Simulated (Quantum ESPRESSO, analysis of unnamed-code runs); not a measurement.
**Te_Si in Si (Fd-3m): configuration coordinates (+1/0) (Quantum ESPRESSO)**

How strongly does a change of charge (+1/0) at Te_Si couple to the lattice of Si (Fd-3m)? Model: a cell of 64 host atoms with 1 Si taken out and 1 Te put in.

Program: Quantum ESPRESSO 7.5. Level of theory: Quantum ESPRESSO plane-wave DFT, PBE, GBRV 1.5 PBE potentials; two charge states of a defect supercell and the line between their minima. Results are calculated unless marked as measured.

## 1. The structure

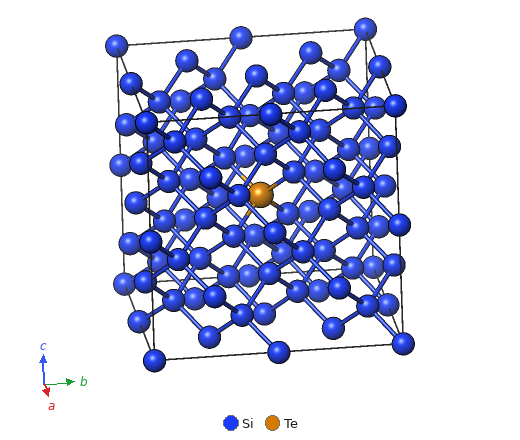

The starting structure, seen slightly off an axis (silicon blue, tellurium orange). Bonds to atoms that aren't drawn are left out. Some periodic images of atoms are drawn too.

The cell holds 64 atoms: 63 Si and 1 Te. Its edges and angles: a = 10.936 Å, b = 10.936 Å, c = 10.936 Å, α = 90.0°, β = 90.0°, γ = 90.0°. It derives from Si. Nearest the centre at fractional (0.500, 0.500, 0.500): Te57 at 0.03 Å, Si16 at 2.33 Å, Si38 at 2.36 Å, Si61 at 2.38 Å, Si23 at 2.38 Å, Si59 at 3.85 Å, Si34 at 3.85 Å, Si44 at 3.86 Å. The cell carries charge +1.

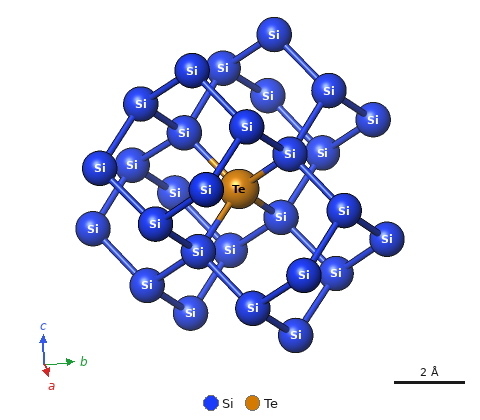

The atoms within 5 Å of the centre.

The host's cell was relaxed beforehand at this level; the supercell's shortest repeat is 10.9 Å, and it is sampled at the zone centre.

## 2. Relaxation at charge +1

Each charge is relaxed from slightly displaced atoms, without symmetry and at a held total moment; a net charge is offset by a uniform background.

Input file pw.in:

```
&CONTROL
  calculation = 'relax'
  prefix = 'pwscf'
  outdir = './tmp'
  pseudo_dir = './pseudo'
  tprnfor = .true.
  disk_io = 'low'
  nstep = 90
  forc_conv_thr = 0.00047
  etot_conv_thr = 0.0001
/
&SYSTEM
  ibrav = 0
  A = 10.93646894
  nat = 64
  ntyp = 2
  ecutwfc = 45
  ecutrho = 360
  nbnd = 137
  occupations = 'smearing'
  smearing = 'fd'
  degauss = 0.00073499
  nspin = 2
  starting_magnetization(1) = 0.125
  starting_magnetization(2) = 0.0833
  tot_magnetization = 1
  tot_charge = 1
  nosym = .true.
/
&ELECTRONS
  conv_thr = 6d-08
  electron_maxstep = 100
  mixing_beta = 0.3
/
&IONS
  ion_dynamics = 'bfgs'
/
ATOMIC_SPECIES
Si    28.0850 si_pbe_v1.uspp.F.UPF
Te   127.6000 te_pbe_v1.uspp.F.UPF
CELL_PARAMETERS alat
   0.9999999998    0.0000000000    0.0000000000
   0.0000000000    0.9999999998    0.0000000000
   0.0000000000    0.0000000000    0.9999999998
ATOMIC_POSITIONS alat
Si     0.0002825189    0.0001878339   -0.0010455434
Si     0.0001596233    0.2504178944    0.2504779129
Si     0.2499727768    0.0000400048    0.2494878382
Si     0.2508896013    0.2522243291   -0.0000177334
Si     0.1256013617    0.1261763656    0.1234276911
Si     0.1242253575    0.3734147312    0.3760410913
Si     0.3771023265    0.1268276143    0.3760060791
Si     0.3759599993    0.3767080594    0.1247724584
Si     0.0031725612    0.0006344932    0.4991808319
Si     0.0023882966    0.2498206521    0.7503989259
Si     0.2492597467    0.0016591642    0.7486372036
Si     0.2495918537    0.2497636145    0.5017005803
Si     0.1264646962    0.1241792294    0.6278261121
Si     0.1249953391    0.3755181618    0.8745558371
Si     0.3732502798    0.1229355097    0.8755050352
Si     0.3772993066    0.3761927352    0.6232327412
Si     0.0021008804    0.4996803966   -0.0010162717
Si    -0.0013099633    0.7514882207    0.2506380699
Si     0.2498161623    0.5006122731    0.2487134987
Si     0.2505079590    0.7504150796   -0.0019047527
Si     0.1240097603    0.6249962153    0.1233796969
Si     0.1267087188    0.8770184815    0.3766186901
Si     0.3756475023    0.6240243519    0.3715204367
Si     0.3744390918    0.8760669331    0.1250430670
Si     0.0014452024    0.4999885969    0.5009517047
Si     0.0009738171    0.7476071361    0.7498715680
Si     0.2504652297    0.4981412280    0.7522658060
Si     0.2497583629    0.7527578646    0.5001539870
Si     0.1247934262    0.6273085100    0.6270247050
Si     0.1250720083    0.8746004217    0.8752926331
Si     0.3726719321    0.6225236944    0.8758864512
Si     0.3754702818    0.8756447246    0.6236004627
Si     0.4985062009   -0.0016275656    0.0015540772
Si     0.5016845353    0.2509748652    0.2507367932
Si     0.7483350956    0.0015096168    0.2491728751
Si     0.7531096685    0.2507375027    0.0005274884
Si     0.6223920868    0.1262448995    0.1218324607
Si     0.6248633342    0.3755341800    0.3749925462
Si     0.8773508295    0.1230030683    0.3756575887
Si     0.8755656062    0.3713910186    0.1237155705
Si     0.5008515361    0.0014947321    0.5013525422
Si     0.4992435797    0.2504306951    0.7510221865
Si     0.7512647625   -0.0012961767    0.7483990607
Si     0.7503112438    0.2511121085    0.5001370579
Si     0.6275057183    0.1223940041    0.6236932520
Si     0.6267492882    0.3749413285    0.8755753642
Si     0.8749446396    0.1246565176    0.8690169569
Si     0.8758800270    0.3744150306    0.6268202426
Si     0.5000091525    0.5024458536   -0.0013021257
Si     0.4994015813    0.7506190626    0.2474774645
Si     0.7489250328    0.5006241130    0.2491848269
Si     0.7479227878    0.7495249742    0.0005536806
Si     0.6257261696    0.6246355211    0.1258862826
Si     0.6243770037    0.8741261069    0.3735435313
Si     0.8783923712    0.6240221622    0.3731941599
Si     0.8738904458    0.8769248073    0.1259157201
Te     0.4997167417    0.5025160865    0.4987739826
Si     0.5011565199    0.7478239131    0.7536162148
Si     0.7476809519    0.5006585872    0.7500013530
Si     0.7501062925    0.7500567935    0.5020849665
Si     0.6241952047    0.6259210466    0.6261851791
Si     0.6223344288    0.8736738709    0.8773840946
Si     0.8725271281    0.6260416876    0.8753745512
Si     0.8749807338    0.8756988577    0.6253968495
K_POINTS gamma
```

Command:

```bash
$ OMP_NUM_THREADS=1 mpirun -n 4 pw.x -in pw.in > pw.out
```

Log:

```text
[shortened: banners, details of potentials and solvers, and blank lines are left out]
     gamma-point specific algorithms are used
     bravais-lattice index     =            0
     lattice parameter (alat)  =      20.6669  a.u.
     unit-cell volume          =    8827.3017 (a.u.)^3
     number of atoms/cell      =           64
     number of atomic types    =            2
     number of electrons       =       257.00 (up: 129.00, down: 128.00)
     number of Kohn-Sham states=          137
     kinetic-energy cutoff     =      45.0000  Ry
     charge density cutoff     =     360.0000  Ry
     scf convergence threshold =      6.0E-08
     mixing beta               =       0.3000
     number of iterations used =            8  plain     mixing
     energy convergence thresh.=      1.0E-04
     force convergence thresh. =      4.7E-04
     Exchange-correlation= SLA  PW   PBE  PBE
                           (   1   4   3   4   0   0   0)
     nstep                     =           90
     crystal axes: (cart. coord. in units of alat)
               a(1) = (   1.000000   0.000000   0.000000 )
               a(2) = (   0.000000   1.000000   0.000000 )
               a(3) = (   0.000000   0.000000   1.000000 )
     PseudoPot. # 1 for Si read from file:
     si_pbe_v1.uspp.F.UPF
     Pseudo is Ultrasoft + core correction, Zval =  4.0
[...]
PseudoPot. # 2 for Te read from file:
     te_pbe_v1.uspp.F.UPF
     Pseudo is Ultrasoft + core correction, Zval =  6.0
[...]
atomic species   valence    mass     pseudopotential
     Si                4.00    28.08500     Si( 1.00)
     Te                6.00   127.60000     Te( 1.00)
     Starting magnetic structure
     atomic species   magnetization
     Si              0.125
     Te              0.083
     No symmetry found
     site n.     atom                  positions (alat units)
         1        Si     tau(   1) = (   0.0002825   0.0001878  -0.0010455  )
         2        Si     tau(   2) = (   0.0001596   0.2504179   0.2504779  )
         3        Si     tau(   3) = (   0.2499728   0.0000400   0.2494878  )
         4        Si     tau(   4) = (   0.2508896   0.2522243  -0.0000177  )
[...]
number of k points=     1  Fermi-Dirac smearing, width (Ry)=  0.0007
                       cart. coord. in units 2pi/alat
        k(    1) = (   0.0000000   0.0000000   0.0000000), wk =   1.0000000
     Dense  grid:   509179 G-vectors     FFT dimensions: ( 125, 125, 125)
     Smooth grid:   180047 G-vectors     FFT dimensions: (  90,  90,  90)
     Generating pointlists ...
     new r_m :   0.0872 (alat units)  1.8021 (a.u.) for type    1
     new r_m :   0.0888 (alat units)  1.8354 (a.u.) for type    2
     starting charge     257.9575, renormalised to     257.0000
     Self-consistent Calculation
     iteration #  1     ecut=    45.00 Ry     beta= 0.30
     total energy              =    -630.65704309 Ry
     estimated scf accuracy    <       2.40165078 Ry
     total magnetization       =     1.00 Bohr mag/cell
     absolute magnetization    =     1.24 Bohr mag/cell
     iteration #  2     ecut=    45.00 Ry     beta= 0.30
     total energy              =    -630.74248123 Ry
     estimated scf accuracy    <       0.92565211 Ry
     total magnetization       =     1.00 Bohr mag/cell
[...]
c_bands:  1 eigenvalues not converged
[...]
[... 135 further cycles ...]
[...]
iteration #  6     ecut=    45.00 Ry     beta= 0.30
     total energy              =    -630.98608290 Ry
     estimated scf accuracy    <          2.1E-09 Ry
     total magnetization       =     1.00 Bohr mag/cell
     absolute magnetization    =     1.20 Bohr mag/cell
     iteration #  7     ecut=    45.00 Ry     beta= 0.30
     Magnetic moment per site  (integrated on atomic sphere of radius R)
     atom   1 (R=0.087)  charge=  1.7215  magn=  0.0005
     atom   2 (R=0.087)  charge=  1.7251  magn=  0.0005
     atom   3 (R=0.087)  charge=  1.7252  magn=  0.0005
     atom   4 (R=0.087)  charge=  1.7251  magn=  0.0005
[...]
End of self-consistent calculation
 ------ SPIN UP ------------
          k = 0.0000 0.0000 0.0000 ( 22513 PWs)   bands (ev):
    -6.6664  -5.5584  -4.7324  -4.7318  -4.7315  -4.6433  -4.6431  -4.2938
    -3.8473  -3.8469  -3.8463  -3.7319  -3.7313  -3.7309  -3.7078  -3.7074
    -3.7068  -3.6661  -3.6659  -3.4384  -3.4381  -3.4376  -3.4179  -2.5010
    -1.7253  -1.7251  -1.7245  -1.6865  -1.6864  -1.5288  -1.5287  -1.5281
[...]
7.1229
 ------ SPIN DOWN ----------
          k = 0.0000 0.0000 0.0000 ( 22513 PWs)   bands (ev):
    -6.6342  -5.5466  -4.7064  -4.7061  -4.7059  -4.6350  -4.6348  -4.2888
    -3.8156  -3.8155  -3.8150  -3.7229  -3.7223  -3.7219  -3.6969  -3.6966
    -3.6960  -3.6580  -3.6578  -3.4296  -3.4293  -3.4288  -3.4080  -2.4590
    -1.6963  -1.6962  -1.6953  -1.6796  -1.6796  -1.5220  -1.5219  -1.5213
[...]
7.1794
     the spin up/dw Fermi energies are     6.5113    6.2526 ev
!    total energy              =    -630.98608290 Ry
     estimated scf accuracy    <          3.0E-10 Ry
     smearing contrib. (-TS)   =      -0.00000000 Ry
     internal energy E=F+TS    =    -630.98608290 Ry
     The total energy is F=E-TS. E is the sum of the following terms:
     one-electron contribution =     160.51542013 Ry
     hartree contribution      =      37.32247686 Ry
     xc contribution           =    -285.17507708 Ry
     ewald contribution        =    -543.64890280 Ry
     total magnetization       =     1.00 Bohr mag/cell
     absolute magnetization    =     1.20 Bohr mag/cell
     convergence has been achieved in   7 iterations
     Forces acting on atoms (cartesian axes, Ry/au):
     atom    1 type  1   force =    -0.00027385    0.00005861   -0.00013789
     atom    2 type  1   force =    -0.00016098    0.00011406    0.00004146
     atom    3 type  1   force =     0.00016322   -0.00001307    0.00029537
     atom    4 type  1   force =     0.00015500    0.00013882   -0.00025270
[...]
Total force =     0.002475     Total SCF correction =     0.000025
     Energy error            =      1.4E-05 Ry
     Gradient error          =      5.8E-04 Ry/Bohr
     number of scf cycles    =  17
     number of bfgs steps    =  16
     energy             old  =    -630.9860689399 Ry
     energy             new  =    -630.9860828976 Ry
     CASE: energy            _new < energy            _old
     new trust radius        =       0.0022200567 bohr
     new conv_thr            =       0.0000000006 Ry
ATOMIC_POSITIONS (alat)
Si               0.0003115072        0.0001318416       -0.0000181246
Si               0.0001206739        0.2498591009        0.2496884662
Si               0.2500830445       -0.0000636518        0.2496737296
Si               0.2499694283        0.2500207976       -0.0001393783
[...]
Generating pointlists ...
     Self-consistent Calculation
     iteration #  1     ecut=    45.00 Ry     beta= 0.30
     total energy              =    -630.98609197 Ry
     estimated scf accuracy    <       0.00000294 Ry
     total magnetization       =     1.00 Bohr mag/cell
     absolute magnetization    =     1.20 Bohr mag/cell
     iteration #  2     ecut=    45.00 Ry     beta= 0.30
     total energy              =    -630.98609207 Ry
     estimated scf accuracy    <       0.00000108 Ry
     total magnetization       =     1.00 Bohr mag/cell
[...]
iteration #  6     ecut=    45.00 Ry     beta= 0.30
     total energy              =    -630.98609218 Ry
     estimated scf accuracy    <          7.5E-10 Ry
     total magnetization       =     1.00 Bohr mag/cell
     absolute magnetization    =     1.20 Bohr mag/cell
     iteration #  7     ecut=    45.00 Ry     beta= 0.30
     Magnetic moment per site  (integrated on atomic sphere of radius R)
     atom   1 (R=0.087)  charge=  1.7212  magn=  0.0005
     atom   2 (R=0.087)  charge=  1.7250  magn=  0.0005
     atom   3 (R=0.087)  charge=  1.7250  magn=  0.0005
     atom   4 (R=0.087)  charge=  1.7250  magn=  0.0005
[...]
End of self-consistent calculation
 ------ SPIN UP ------------
          k = 0.0000 0.0000 0.0000 ( 22513 PWs)   bands (ev):
    -6.6672  -5.5582  -4.7323  -4.7318  -4.7315  -4.6438  -4.6437  -4.2927
    -3.8469  -3.8467  -3.8461  -3.7319  -3.7316  -3.7310  -3.7076  -3.7073
    -3.7068  -3.6670  -3.6668  -3.4378  -3.4376  -3.4371  -3.4176  -2.5012
    -1.7256  -1.7255  -1.7250  -1.6866  -1.6866  -1.5285  -1.5284  -1.5280
[...]
7.1230
 ------ SPIN DOWN ----------
          k = 0.0000 0.0000 0.0000 ( 22513 PWs)   bands (ev):
    -6.6351  -5.5464  -4.7064  -4.7061  -4.7059  -4.6355  -4.6354  -4.2876
    -3.8153  -3.8152  -3.8148  -3.7229  -3.7226  -3.7221  -3.6968  -3.6965
    -3.6960  -3.6589  -3.6587  -3.4290  -3.4288  -3.4284  -3.4076  -2.4592
    -1.6966  -1.6965  -1.6957  -1.6797  -1.6797  -1.5217  -1.5216  -1.5213
[...]
7.1795
     the spin up/dw Fermi energies are     6.5113    6.2526 ev
!    total energy              =    -630.98609219 Ry
     estimated scf accuracy    <          1.6E-10 Ry
     smearing contrib. (-TS)   =      -0.00000000 Ry
     internal energy E=F+TS    =    -630.98609218 Ry
     The total energy is F=E-TS. E is the sum of the following terms:
     one-electron contribution =     160.51670026 Ry
     hartree contribution      =      37.32182846 Ry
     xc contribution           =    -285.17507005 Ry
     ewald contribution        =    -543.64955086 Ry
     total magnetization       =     1.00 Bohr mag/cell
     absolute magnetization    =     1.20 Bohr mag/cell
     convergence has been achieved in   7 iterations
     Forces acting on atoms (cartesian axes, Ry/au):
     atom    1 type  1   force =    -0.00018494    0.00001109   -0.00012307
     atom    2 type  1   force =    -0.00006475    0.00011394    0.00001633
     atom    3 type  1   force =     0.00003554    0.00003793    0.00011557
     atom    4 type  1   force =     0.00012703    0.00004442   -0.00009029
[...]
Total force =     0.001874     Total SCF correction =     0.000012
     Energy error            =      9.3E-06 Ry
     Gradient error          =      4.0E-04 Ry/Bohr
     bfgs converged in  18 scf cycles and  17 bfgs steps
     (criteria: energy <  1.0E-04 Ry, force <  4.7E-04 Ry/Bohr)
     End of BFGS Geometry Optimization
     Final energy             =    -630.9860921853 Ry
Begin final coordinates
ATOMIC_POSITIONS (alat)
Si               0.0003115072        0.0001318416       -0.0000181246
Si               0.0001206739        0.2498591009        0.2496884662
Si               0.2500830445       -0.0000636518        0.2496737296
Si               0.2499694283        0.2500207976       -0.0001393783
[...]
End final coordinates
   JOB DONE.
```

The job ended after 32 min (4 MPI ranks of Arm Neoverse V1, shared host; peak memory 3.8 GiB; 2.1 h of CPU time).

The steps of the relaxation:

| step | energy less that of the first step (eV) |
| --- | --- |
| 0 | 0.0000 |
| 1 | -1.2357 |
| 2 | -2.0229 |
| 3 | -2.3575 |
| 4 | -2.4133 |
| 5 | -2.4467 |
| 6 | -2.4608 |
| 7 | -2.4674 |
| 8 | -2.4702 |
| 9 | -2.4715 |
| 10 | -2.4724 |
| 11 | -2.4731 |
| 12 | -2.4736 |
| 13 | -2.4740 |
| 14 | -2.4742 |
| 15 | -2.4745 |
| 16 | -2.4747 |
| 17 | -2.4748 |

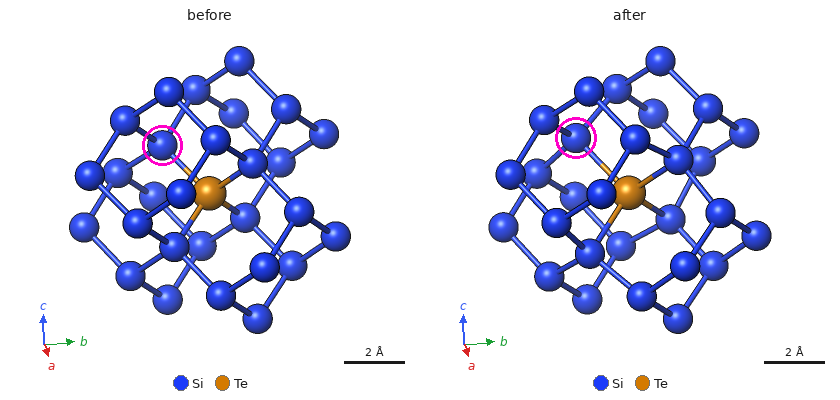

Before and after: the atoms that start within 5 Å of the centre. Si16, which moves most, is ringed if it is among them.

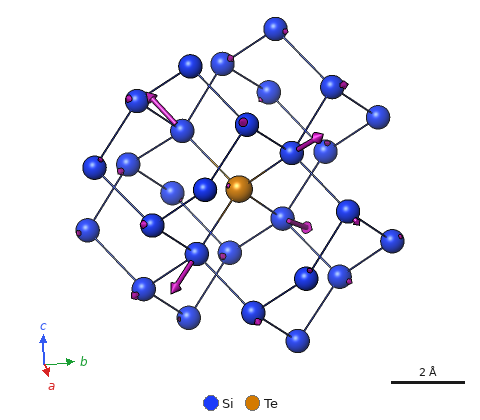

Displacements in the relaxation near the centre, exaggerated; the longest in the cell stands for 0.34 Å.

The atoms that moved most (Å):

| atom | dx | dy | dz | length |
| --- | --- | --- | --- | --- |
| Si16 | -0.199 | -0.190 | 0.196 | 0.338 |
| Si38 | 0.184 | -0.183 | -0.178 | 0.315 |
| Si23 | -0.188 | 0.195 | -0.144 | 0.307 |
| Si61 | 0.190 | 0.170 | 0.166 | 0.304 |
| Si59 | 0.063 | -0.027 | 0.036 | 0.078 |
| Si34 | -0.036 | -0.044 | -0.045 | 0.072 |
| Si58 | -0.030 | 0.063 | -0.003 | 0.070 |
| Si60 | 0.038 | 0.037 | -0.044 | 0.068 |

Levels next to the filling edge at the end (bands from 1, the run's own zero):

| spin | band | energy (eV) | filled by count |
| --- | --- | --- | --- |
| up | 125 | 4.958 | yes |
| up | 126 | 6.065 | yes |
| up | 127 | 6.066 | yes |
| up | 128 | 6.066 | yes |
| up | 129 | 6.244 | yes |
| up | 130 | 6.800 | no |
| up | 131 | 6.800 | no |
| up | 132 | 6.801 | no |
| up | 133 | 6.921 | no |
| up | 134 | 6.922 | no |
| down | 124 | 4.966 | yes |
| down | 125 | 4.967 | yes |
| down | 126 | 6.073 | yes |
| down | 127 | 6.073 | yes |
| down | 128 | 6.074 | yes |
| down | 129 | 6.421 | no |
| down | 130 | 6.817 | no |
| down | 131 | 6.817 | no |
| down | 132 | 6.818 | no |
| down | 133 | 6.937 | no |

From the first step to the last the energy fell by 2.475 eV, and the largest move was 0.34 Å (Si16).

[end of part 1 of 2]

[Logs are printed without paths, hosts, clocks, repeated set-up lines and the standing remarks that a program may print on its own settings, such as how far it seeks lower states.]

[Hosts, paths, dates, database ids (printed as entryN), source tags and the programs' standing remarks are cut or masked in the printed files.]
